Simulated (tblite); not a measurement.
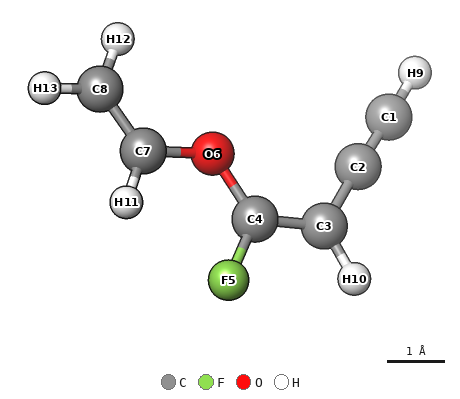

This is the input geometry for a relaxation of C$_{6}$H$_{5}$FO. A ball-and-stick model, seen at a tilt.

Computed with GFN2-xTB geometry optimisation, gas phase in tblite.

```xyz
13

C     3.1422    0.9020   -0.0362
C     2.4047   -0.0431    0.0523
C     1.5684   -1.1831    0.1809
C     0.2220   -1.0907    0.1792
F    -0.4739   -2.2560    0.3109
O    -0.4455    0.1119    0.0822
C    -1.8104    0.1215    0.0986
C    -2.5059    1.2546    0.0115
H     3.7767    1.7502   -0.1209
H     2.0191   -2.1571    0.2659
H    -2.2835   -0.8532    0.1963
H    -2.0169    2.2055   -0.0860
H    -3.6013    1.2379    0.0329
```

Where does the relaxation end?

After 26 geometry steps the energy has fallen by 2.52 kcal/mol. The atom that moves furthest after the best rigid fit is F5 (0.075 Å). By element the largest moves are F 0.075 Å, H 0.063 Å, O 0.043 Å, C 0.039 Å. Near-neighbour distances that change, for instance: C4–O6 1.379 → 1.331 Å, C8–H13 1.096 → 1.073 Å, C2–C3 1.420 → 1.405 Å, C1–H9 1.063 → 1.048 Å. Among the angles between lasting bonds that change: F5–C4–O6 120.3° → 115.9°, C3–C4–F5 116.8° → 119.3°, C4–O6–C7 119.3° → 121.7°.

History of the run:

```
step  E − E(0), kcal/mol
   0                0.00
   1               -1.26
   2               -1.33
   3               -2.01
   4               -2.14
   5               -2.25
   6               -2.39
   7               -2.42
   8               -2.45
   9               -2.46
  10               -2.48
  11               -2.48
  12               -2.49
  13               -2.49
  14               -2.50
  15               -2.50
  16               -2.51
  17               -2.51
  18               -2.51
  19               -2.51
  20               -2.51
  21               -2.51
  22               -2.52
  23               -2.52
  24               -2.52
  25               -2.52
  26               -2.52
```

The structure at the end:

```xyz
13

C     3.1417    0.9080   -0.0379
C     2.3993   -0.0310    0.0593
C     1.5606   -1.1528    0.1752
C     0.2272   -1.0648    0.1839
F    -0.5104   -2.1920    0.2992
O    -0.4601    0.0713    0.0862
C    -1.8281    0.0872    0.1058
C    -2.4874    1.2292    0.0120
H     3.7846    1.7318   -0.1234
H     2.0194   -2.1250    0.2608
H    -2.3231   -0.8707    0.2007
H    -1.9683    2.1654   -0.0814
H    -3.5599    1.2438    0.0273
```

The end point in the same view:

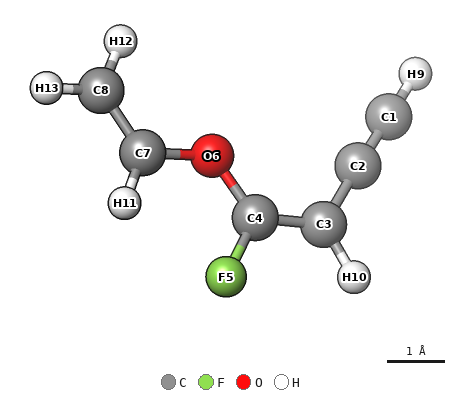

The GFN2-xTB geometry optimisation behind this (13 atoms in its input) took 0.14 s on one thread of Arm Neoverse V1, with a peak memory of 0.18 GiB. The host was shared, so the time is rough.
